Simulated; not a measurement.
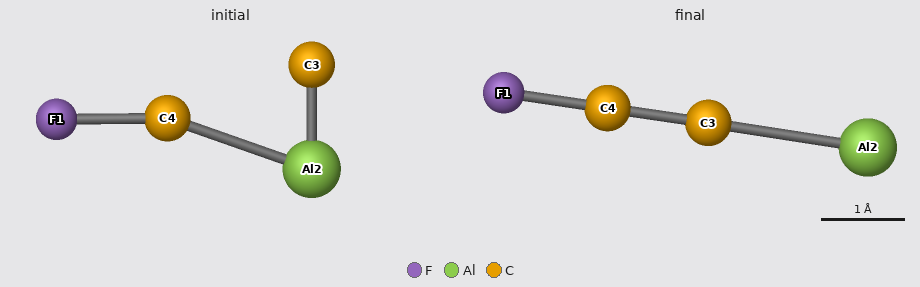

The structure of AlC2F before (left) and after (right) a relaxation, at one scale.

A ball-and-stick model, seen face on.



Method: RKS PBE-D4/def2-SVP. Set-up: force threshold 0.03 eV/Å; at most 250 steps.

Question: Describe what moved and what it gained.

Answer: Al2 moves most after the best rigid fit: 1.20 Å. By element the largest moves are Al 1.20 Å, C 1.04 Å, F 0.36 Å. Near-neighbour distances that change, for instance: Al2–C4 1.868 → 3.211 Å, Al2–C3 1.268 → 1.969 Å, C3–C4 1.868 → 1.242 Å, F1–C4 1.350 → 1.280 Å. New bonds form, among them: C3–C4 (1.87 → 1.24 Å). Bonds break, among them: Al2–C4 (1.87 → 3.21 Å). After 16 geometry steps the energy has fallen by 1513.0 kJ/mol. The largest force component goes from 49 to 0.023 eV/Å.

Run time: the run behind this (4 atoms in its input) took 23 s of wall time on 2 threads of Intel Xeon Platinum 8259CL. The host was shared with other jobs. The program was a development build.
